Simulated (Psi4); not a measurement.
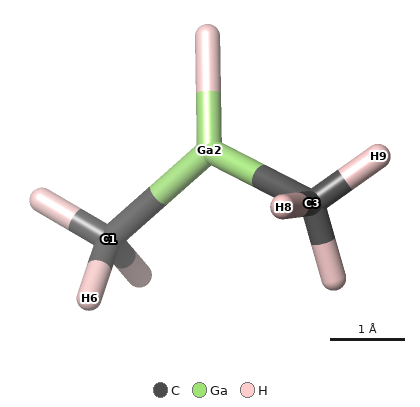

*The structure (stick view, seen at a tilt; atoms are numbered from 1 in the order of the input). Sticks mark near contacts.*

Bond lengths as drawn: C–Ga 1.97 Å, C–H 1.09 to 1.10 Å and Ga–H 1.58 Å.

**C2H7Ga: single-point calculation**

C2H7Ga, computed with B3LYP/aug-cc-pVDZ, RKS (Psi4 1.11).

The geometry comes from this level: PBE0-D4/def2-TZVP.

**Input file (calc.inp)**
```
memory 1600 mb

molecule {
  C     -1.063400     1.142800    -0.711800
  Ga     0.649000     0.266100    -0.281300
  C      0.681500    -1.321500     0.886900
  H     -1.533700     0.614200    -1.548200
  H     -0.935400     2.183800    -1.011500
  H     -1.759700     1.095200     0.128600
  H      1.997300     0.836500    -0.872600
  H      0.687700    -0.994000     1.932300
  H      1.569300    -1.935900     0.730500
  H     -0.209600    -1.938300     0.750100
  units angstrom
  symmetry c1
}

set basis aug-cc-pVDZ
set puream true
set scf_type pk
set dft_radial_points 15
set dft_spherical_points 26

result, w = energy("b3lyp", return_wfn=True)
```

Hardware: 1 thread of Intel Xeon (Granite Rapids), 12 GiB of memory available, shared host.

Command:
```bash
psi4 calc.inp calc.out -n 1
```

**Output**
```
Psi4 1.11 release

   => Loading Basis Set <=

    Name: AUG-CC-PVDZ
    Role: ORBITAL
    Keyword: BASIS

         ---------------------------------------------------------
                                   SCF
                              RKS Reference
                        1 Threads,   1525 MiB Core
         ---------------------------------------------------------

  ==> Geometry <==

    Molecular point group: c1
    Full point group: C1

    Geometry (in Angstrom), charge = 0, multiplicity = 1:

       Center              X                  Y                   Z               Mass
    ------------   -----------------  -----------------  -----------------  -----------------
         C           -1.463122116621     0.982197326114    -0.539991144050    12.000000000000
         GA           0.249277883379     0.105497326114    -0.109491144050    68.925573500000
         C            0.281777883379    -1.482102673886     1.058708855950    12.000000000000
         H           -1.933422116621     0.453597326114    -1.376391144050     1.007825032230
         H           -1.335122116621     2.023197326114    -0.839691144050     1.007825032230
         H           -2.159422116621     0.934597326114     0.300408855950     1.007825032230
         H            1.597577883379     0.675897326114    -0.700791144050     1.007825032230
         H            0.287977883379    -1.154602673886     2.104108855950     1.007825032230
         H            1.169577883379    -2.096502673886     0.902308855950     1.007825032230
         H           -0.609322116621    -2.098902673886     0.921908855950     1.007825032230

  Running in c1 symmetry.

  Rotational constants: A =      0.54047  B =      0.16990  C =      0.13573 [cm^-1]
  Rotational constants: A =  16202.87789  B =   5093.55234  C =   4068.95297 [MHz]
  Nuclear repulsion =  182.323157259861858

  Charge       = 0
  Multiplicity = 1
  Electrons    = 50
  Nalpha       = 25
  Nbeta        = 25

  ==> Algorithm <==

  SCF Algorithm Type is PK.
  DIIS enabled.
  MOM disabled.
  Fractional occupation disabled.
  Guess Type is SAD.
  Energy threshold   = 1.00e-06
  Density threshold  = 1.00e-06
  Integral threshold = 1.00e-12

  ==> Primary Basis <==

  Basis Set: AUG-CC-PVDZ
    Blend: AUG-CC-PVDZ
    Number of shells: 67
    Number of basis functions: 145
    Number of Cartesian functions: 152
    Spherical Harmonics?: true
    Max angular momentum: 2

  ==> DFT Potential <==

   => LibXC <=

    Version 7.1.2

   => Composite Functional: B3LYP <=

    B3LYP Hyb-GGA Exchange-Correlation Functional

    Deriv               =              1
    GGA                 =           TRUE
    Meta                =          FALSE

    Exchange Hybrid     =           TRUE
    MP2 Hybrid          =          FALSE

   => Exchange Functionals <=

    0.0800   Slater exchange
    0.7200         Becke 88

   => Exact (HF) Exchange <=

    0.2000               HF

   => Correlation Functionals <=

    0.1900   Vosko, Wilk & Nusair (VWN5_RPA)
    0.8100   Lee, Yang & Parr

   => LibXC Density Thresholds  <==

    XC_HYB_GGA_XC_B3LYP:  1.00E-15

   => Molecular Quadrature <=

    Radial Scheme          =       TREUTLER
    Pruning Scheme         =           NONE
    Nuclear Scheme         =       TREUTLER

    Blocking Scheme        =         OCTREE
    BS radius alpha        =              1
    Pruning alpha          =              1
    Radial Points          =             15
    Spherical Points       =             26
    Total Points           =           3845
    Total Blocks           =             48
    Max Points             =            241
    Max Functions          =            145
    Weights Tolerance      =       1.00E-15

  ==> Integral Setup <==

  Using in-core PK algorithm.
   Calculation information:
      Number of atoms:                  10
      Number of AO shells:              67
      Number of primitives:            192
      Number of atomic orbitals:       152
      Number of basis functions:       145

      Integral cutoff                 1.00e-12
      Number of threads:                 1

  Performing in-core PK
  Using 112052810 doubles for integral storage.
  We computed 2577816 shell quartets total.
  Whereas there are 2595781 unique shell quartets.

  ==> DiskJK: Disk-Based J/K Matrices <==

    J tasked:                  Yes
    K tasked:                  Yes
    wK tasked:                  No
    Memory [MiB]:             1128
    Schwarz Cutoff:          1E-12

  Cached 100.0% of DFT collocation blocks in 0.016 [GiB].

  Minimum eigenvalue in the overlap matrix is 4.3601117044E-04.
  Reciprocal condition number of the overlap matrix is 3.8800104091E-05.
    Using symmetric orthogonalization.

  ==> Pre-Iterations <==

  SCF Guess: Superposition of Atomic Densities via on-the-fly atomic UHF (no occupation information).

   -------------------------
    Irrep   Nso     Nmo
   -------------------------
     A        145     145
   -------------------------
    Total     145     145
   -------------------------

  ==> Iterations <==

                        Total Energy        Delta E     RMS |[F,P]|

   @RKS iter SAD: -2001.48944570482195   -2.00149e+03   0.00000e+00
   @RKS iter   1: -2004.56140371577294   -3.07196e+00   9.97918e-03 DIIS/ADIIS
   @RKS iter   2: -2002.98451515176635    1.57689e+00   1.98454e-02 DIIS/ADIIS
   @RKS iter   3: -2005.66127410272065   -2.67676e+00   1.47229e-03 DIIS/ADIIS
   @RKS iter   4: -2005.67211864330625   -1.08445e-02   1.13368e-03 DIIS/ADIIS
   @RKS iter   5: -2005.68599757515199   -1.38789e-02   5.51992e-05 DIIS
   @RKS iter   6: -2005.68603659032010   -3.90152e-05   1.51096e-05 DIIS
   @RKS iter   7: -2005.68603982031755   -3.23000e-06   1.74870e-06 DIIS
   @RKS iter   8: -2005.68603986352014   -4.32026e-08   4.30155e-07 DIIS
  Energy and wave function converged.

  ==> Post-Iterations <==

   Electrons on quadrature grid:
      Ntotal   =   49.9127355019 ; deviation = -8.726e-02

    Orbital Energies [Eh]
    ---------------------

    Doubly Occupied:

       1A   -373.203095     2A    -45.799229     3A    -40.622278
       4A    -40.618415     5A    -40.617894     6A    -10.164334
       7A    -10.164317     8A     -5.496611     9A     -3.805074
      10A     -3.794157    11A     -3.792929    12A     -0.841627
      13A     -0.835665    14A     -0.834877    15A     -0.832348
      16A     -0.831024    17A     -0.684607    18A     -0.671595
      19A     -0.420456    20A     -0.402190    21A     -0.397090
      22A     -0.391868    23A     -0.388349    24A     -0.281707
      25A     -0.275428

    Virtual:

      26A     -0.049211    27A     -0.014363    28A      0.002185
      29A      0.012786    30A      0.021628    31A      0.035534
      32A      0.039926    33A      0.040287    34A      0.046571
      35A      0.047857    36A      0.061501    37A      0.062905
      38A      0.070134    39A      0.080998    40A      0.095295
      41A      0.095770    42A      0.105925    43A      0.109369
      44A      0.124055    45A      0.129852    46A      0.131430
      47A      0.138958    48A      0.144805    49A      0.148767
      50A      0.156344    51A      0.161324    52A      0.184881
      53A      0.189790    54A      0.211503    55A      0.225947
      56A      0.246860    57A      0.266648    58A      0.268555
      59A      0.274899    60A      0.301721    61A      0.308517
      62A      0.317571    63A      0.329260    64A      0.337829
      65A      0.340484    66A      0.352111    67A      0.358806
      68A      0.362837    69A      0.368674    70A      0.377881
      71A      0.389815    72A      0.411975    73A      0.412524
      74A      0.424193    75A      0.448729    76A      0.452452
      77A      0.461639    78A      0.469661    79A      0.479622
      80A      0.485634    81A      0.520973    82A      0.529360
      83A      0.537208    84A      0.553069    85A      0.577611
      86A      0.590404    87A      0.592036    88A      0.606658
      89A      0.624335    90A      0.627231    91A      0.649331
      92A      0.667600    93A      0.696064    94A      0.716844
      95A      0.724311    96A      0.725654    97A      0.781114
      98A      0.815055    99A      0.827747   100A      0.857202
     101A      0.861662   102A      0.891642   103A      0.900202
     104A      0.902884   105A      0.922613   106A      1.041074
     107A      1.114284   108A      1.140507   109A      1.181345
     110A      1.203106   111A      1.230074   112A      1.323728
     113A      1.510809   114A      1.529675   115A      1.578452
     116A      1.592770   117A      1.629550   118A      1.648279
     119A      1.692623   120A      1.705886   121A      1.726911
     122A      1.766741   123A      1.792799   124A      1.794637
     125A      1.818484   126A      1.858700   127A      1.859176
     128A      1.872613   129A      1.919995   130A      1.947416
     131A      1.957913   132A      1.965504   133A      2.018020
     134A      2.131297   135A      2.166688   136A      2.253933
     137A      2.260500   138A      2.269701   139A      2.296999
     140A      2.503020   141A      2.516134   142A      2.604564
     143A      2.618949   144A      2.621925   145A      2.636562

    Final Occupation by Irrep:
              A
    DOCC [    25 ]
    NA   [    25 ]
    NB   [    25 ]

  @RKS Final Energy: -2005.68603986352014

   => Energetics <=

    Nuclear Repulsion Energy =            182.3231572598618584
    One-Electron Energy =               -3153.1823205333125770
    Two-Electron Energy =                1036.8533021356440713
    DFT Exchange-Correlation Energy =     -71.6801787257135317
    Empirical Dispersion Energy =           0.0000000000000000
    VV10 Nonlocal Energy =                  0.0000000000000000
    Total Energy =                      -2005.6860398635201364

Computation Completed

Properties will be evaluated at   0.000000,   0.000000,   0.000000 [a0]

Properties computed using the SCF density matrix

 Multipole Moments:

 ------------------------------------------------------------------------------------
     Multipole            Electronic (a.u.)      Nuclear  (a.u.)        Total (a.u.)
 ------------------------------------------------------------------------------------

 L = 1.  Multiply by 2.5417464519 to convert [e a0] to [Debye]
 Dipole X            :          4.2058429           -4.4268834           -0.2210406
 Dipole Y            :          1.7808595           -1.8741051           -0.0932455
 Dipole Z            :         -1.8493004            1.9463098            0.0970094
 Magnitude           :                                                    0.2587750

 ------------------------------------------------------------------------------------

	total time  =         15 seconds =       0.25 minutes

    Psi4 run time: 0:00:14.55
```

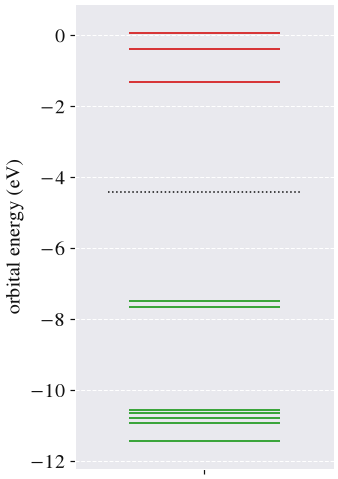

*Orbital energies near the frontier; the dotted line parts filled from empty levels, and levels within 0.02 eV of each other stand side by side.*

Highest filled −7.49 eV, lowest empty −1.34 eV, 6.15 eV apart.

**Results in brief**

| quantity | value |
| --- | --- |
| outcome | converged |
| total energy | −2005.686040 hartree |
| basis functions | 145 |
| HOMO | −7.49 eV |
| LUMO | −1.34 eV |
| dipole moment | 0.66 D |
| wall time | 16 s |
| peak memory | 1.2 GiB |

**Remarks**

These settings are looser than, or depart from, a standard set-up, so the numbers are not reference values for this system.
